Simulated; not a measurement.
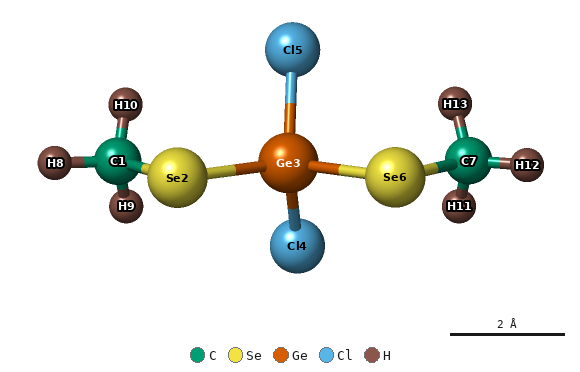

C2H6Cl2GeSe2 (coarse preliminary run), before the relaxation. The picture is a ball-and-stick view, seen face on.

The start comes from a force field.

Computed with an electronic-structure code, RKS PBE-D4/def2-SVP.

The input:
```yaml
crystal:
  periodic: [false, false, false]
  atoms:
    - {symbol: C, position_ang: [-2.633900, 1.366800, -0.701500]}
    - {symbol: Se, position_ang: [-1.385800, 1.977100, 0.617800]}
    - {symbol: Ge, position_ang: [-0.001300, 0.151700, 0.132000]}
    - {symbol: Cl, position_ang: [-0.952900, -1.690900, 0.520700]}
    - {symbol: Cl, position_ang: [0.647600, 0.217500, -1.947800]}
    - {symbol: Se, position_ang: [1.932900, 0.288800, 1.536800]}
    - {symbol: C, position_ang: [2.711900, -1.349800, 0.779300]}
    - {symbol: H, position_ang: [-3.489000, 2.147000, -0.732300]}
    - {symbol: H, position_ang: [-3.064200, 0.420100, -0.417300]}
    - {symbol: H, position_ang: [-2.208700, 1.391700, -1.693800]}
    - {symbol: H, position_ang: [1.985300, -2.203700, 0.966000]}
    - {symbol: H, position_ang: [3.674900, -1.560600, 1.283500]}
    - {symbol: H, position_ang: [2.803600, -1.190300, -0.328700]}
basis:
  gaussian: {orbitals: def2-SVP}
hamiltonian: {xc: pbe, dispersion: d4}
relax: {f_tol: 0.03, max_steps: 200}
```

Launched with:
```bash
dft run in.yaml --threads 4 --pin off --events-out ev --progress --plain --max-ram 66560MiB --backend cuda --devices 0, --max-vram 37GiB
```

> Predict the outcome.

Over 4 geometry steps the energy falls by 28.6 kJ/mol. The largest force component goes from 2.1 to 0.0086 eV/Å. The atom that moves furthest after the best rigid fit is H13 (0.13 Å). Largest moves by element: H 0.13 Å, C 0.12 Å, Ge 0.11 Å, Cl 0.08 Å, Se 0.05 Å. Some distances before and after: Ge3–Cl4 2.110 → 2.197 Å, C1–Se2 1.916 → 1.977 Å, C1–H8 1.158 → 1.106 Å, Ge3–Se6 2.394 → 2.346 Å. Bond angles that change, for instance: Cl4–Ge3–Cl5 109.7° → 102.2°, H8–C1–H10 104.5° → 110.2°, C1–Se2–Ge3 89.7° → 94.3°. The run took about 14 s of wall time on a shared GPU.

Final geometry:

```xyz
13

C    -2.7282    1.4264   -0.7323
Se   -1.4040    1.9964    0.6211
Ge    0.0537    0.2066    0.2030
Cl   -0.9902   -1.7091    0.4621
Cl    0.6041    0.1522   -1.9233
Se    1.9787    0.2738    1.5418
C     2.7437   -1.3824    0.7789
H    -3.5334    2.1836   -0.7031
H    -3.1298    0.4315   -0.4681
H    -2.2577    1.4081   -1.7320
H     2.0615   -2.2311    0.9674
H     3.7042   -1.5403    1.3035
H     2.9177   -1.2504   -0.3043
```

After the run, drawn alike:

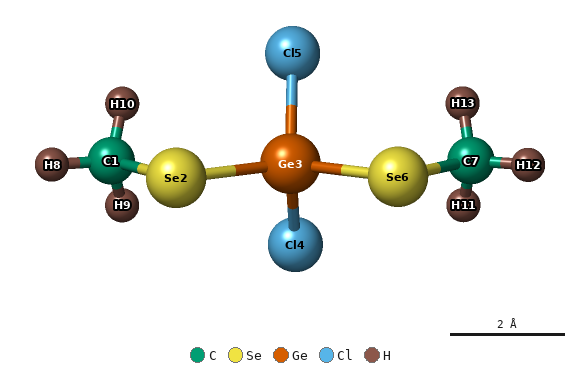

Hardware: one NVIDIA H100 GPU, with 4 threads of AMD EPYC 7R13. The host and GPU were shared, and the program was a development build.
